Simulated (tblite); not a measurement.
## Frequency calculation of C₅H₁₁AlF₃N

- system: C₅H₁₁AlF₃N
- method: GFN2-xTB harmonic vibrations, gas phase (tblite 0.8.0)

It belongs to a series of runs on one base structure; here: H on C replaced by CHF2.

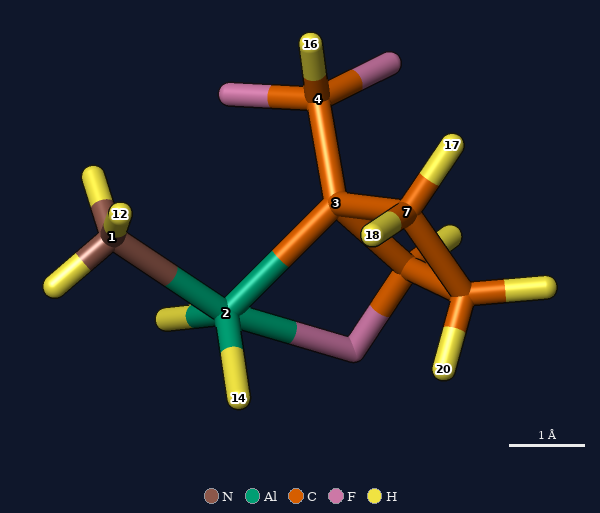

**Figure 1.** The input geometry (stick view, seen at a tilt; atoms are numbered from 1 in the order of the input). Sticks mark near contacts.

Results in brief:

```csv
quantity,value
outcome,converged
total energy,−939.4911 eV
zero-point energy,94.8990 kcal/mol
hardware,"1 CPU thread, shared host"
wall time,1.3 s
peak memory,0.18 GiB
```

The input:
```
{"job": {"kind": "ir", "xc": "GFN2-xTB", "basis": "xTB"}, "charge": 0, "multiplicity": 1}
N      2.689593    -0.049371     0.104896
Al     1.004725    -1.152493     0.498887
C     -0.370807     0.361036     0.028137
C     -0.278933     1.681569     0.736706
F      0.684404     1.639709     1.716850
F     -1.420035     2.059818     1.381805
C     -1.002012     0.408744    -1.383267
C     -1.904741    -0.766225    -0.984212
C     -1.488116    -0.577923     0.463140
F     -0.884692    -1.755249     1.013896
H      2.781395     0.668972     0.820160
H      2.808046     0.376631    -0.810375
H      3.437500    -0.720531     0.244033
H      1.116432    -2.143971    -0.698515
H      1.450631    -1.412895     1.967114
H     -0.001773     2.510318     0.064326
H     -1.561849     1.323635    -1.580801
H     -0.321194     0.213802    -2.211923
H     -2.967167    -0.664338    -1.193439
H     -1.540410    -1.718984    -1.365444
H     -2.239917    -0.265312     1.187555
```

The first line tells a small driver script what to run in tblite; the rest is the geometry in Å.

Command:
```bash
OMP_NUM_THREADS=1 python <driver script> task.json out
```

The program's output:
```
mode    cm-1     km/mol
  1      39.6      1.49
  2      71.6      1.90
  3      76.2     10.92
  4     112.8      6.64
  5     123.5      7.02
  6     159.2      8.36
  7     170.8      3.86
  8     190.1      6.14
  9     212.9     22.34
 10     297.8      7.85
 11     309.4      1.09
 12     360.3     30.09
 13     381.3     23.02
 14     395.4     57.41
 15     407.6      9.42
 16     427.5     19.05
 17     480.7    117.19
 18     521.3      3.93
 19     596.1    101.01
 20     620.9     62.11
 21     676.8     48.31
 22     722.8    277.78
 23     747.2    479.56
 24     820.1    108.98
 25     826.6     52.33
 26     898.4     39.02
 27     955.7    202.79
 28    1002.4     58.74
 29    1019.6     79.44
 30    1042.9     23.41
 31    1076.9     38.96
 32    1106.1     52.28
 33    1118.8     15.45
 34    1155.4     19.45
 35    1184.5      0.94
 36    1209.0     25.97
 37    1214.8    265.20
 38    1231.5      4.31
 39    1257.5     11.04
 40    1264.7     20.98
 41    1273.3     11.46
 42    1289.0     51.08
 43    1437.2      3.53
 44    1474.4      1.87
 45    1478.5     41.77
 46    1492.9     38.93
 47    1716.3    205.65
 48    1736.8    470.41
 49    2864.5     50.13
 50    2967.0     38.30
 51    2972.6     19.85
 52    2981.0     45.56
 53    3006.6     17.36
 54    3016.0     49.33
 55    3374.8     28.12
 56    3393.7      8.48
 57    3421.6     11.37
```

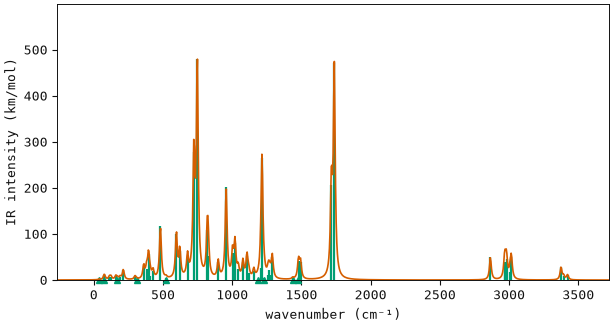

**Figure 2.** Harmonic infrared spectrum, unscaled: sticks (degenerate modes added up, dark ones marked on the axis) with a Lorentzian envelope of 16 cm⁻¹ full width, scaled to the tallest stick. 57 modes from 40 to 3422 cm⁻¹, none imaginary. The strongest line is at 747 cm⁻¹ (480 km/mol).

Hardware used: one thread of Intel Xeon at 2.7 GHz. The machine was shared with other jobs.
